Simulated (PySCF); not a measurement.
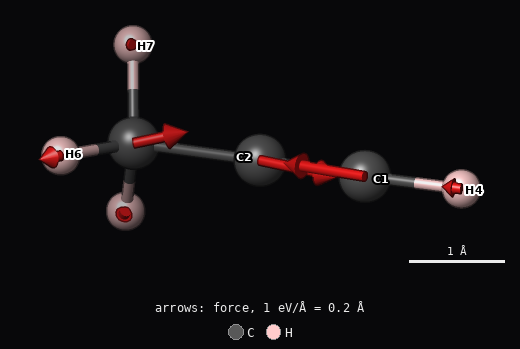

Starting geometry of C3H4 with the computed forces as red arrows. Style: ball-and-stick. Shown at a tilt.

The start comes from MMFF94s. Its atoms were then displaced at random by about 0.03 Å.

Computed with PySCF, PBE0-D3(BJ)/def2-SVP geometry optimisation, gas phase. 

### Is this structure relaxed? If not, where do the atoms go?

It isn't relaxed: the largest force vector, on a C atom, is 5.22 eV/Å. The final displacements follow the starting forces only in part (cosine between the two patterns 0.62). After 7 geometry steps the energy has fallen by 36.4 kJ/mol. An H atom moves most after the best rigid fit: 0.085 Å. By element the largest moves are H 0.085 Å, C 0.077 Å. Some distances before and after: C–C 1.282 → 1.211 Å, C–C 1.505 → 1.453 Å, C–H 1.061 → 1.101 Å, C–H 1.105 → 1.074 Å. Among the angles between lasting bonds that change: C–C–H 172.6° → 180.0°, C–C–H 105.5° → 111.0°, H–C–H 113.1° → 107.9°. The run took 6.9 s on 1 thread of Arm Neoverse V1, with other jobs on the host.
